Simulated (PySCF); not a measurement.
Input

```
{"job": {"kind": "nmr", "xc": "PBE0", "basis": "pcSseg-1"}, "charge": 0, "multiplicity": 1}
C      3.206815    -0.034687     0.292786
N      1.993603    -0.836887     0.285653
Al     0.291142    -0.327713     0.283904
N     -1.207607    -1.286891     0.388901
C     -2.327270    -0.398748     0.094287
C     -1.938704     1.058743     0.416548
N     -0.512855     1.259421     0.170519
H      3.814315    -0.229249     1.184119
H      2.930885     1.018964     0.290121
H      3.824468    -0.229840    -0.591013
H      2.212927    -1.826306     0.283863
H     -1.482302    -2.257136     0.386458
H     -2.610006    -0.462031    -0.965823
H     -3.209510    -0.668834     0.688420
H     -2.187581     1.264977     1.466787
H     -2.542227     1.731269    -0.205820
H     -0.263091     2.236976     0.169841
```

Run with:

```sh
OMP_NUM_THREADS=1 python probes_run.py task.json out
```

Geometry: GFN2-xTB.

The calculation used PBE0/pcSseg-1, SCF density, gas phase, non-relativistic (PySCF).

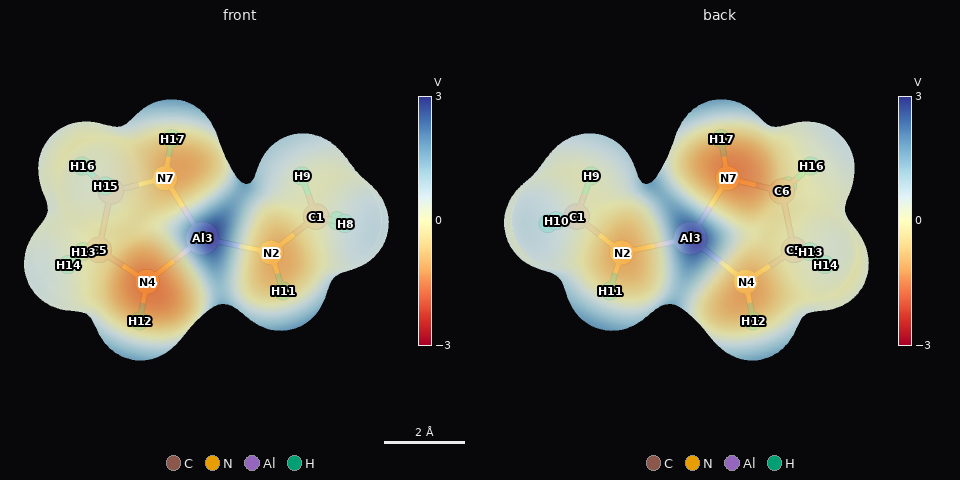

C₃H₁₀AlN₃ (SMILES C[NH][Al]1[NH]CC[NH]1). The electrostatic potential painted on the density surface at 0.004 e/bohr³, seen from the front and from behind; the colour scale runs from red (negative) to blue (positive).

Which sites attract a positive test charge, and which a negative one?

A positive charge is drawn to the negative regions and a negative charge to the positive ones. The most negative region (about −1.6 V) lies over N4 and N7, the most positive (about +2.6 V) over Al3.

What dipole moment does the calculation give?

Its dipole moment is 0.76 D.

Timing: the PBE0/pcSseg-1 NMR shielding run behind this (17 atoms in its input) took 33 s of wall time on one thread of Arm Neoverse V1, with a peak memory of 0.8 GiB. The host was shared with other jobs.
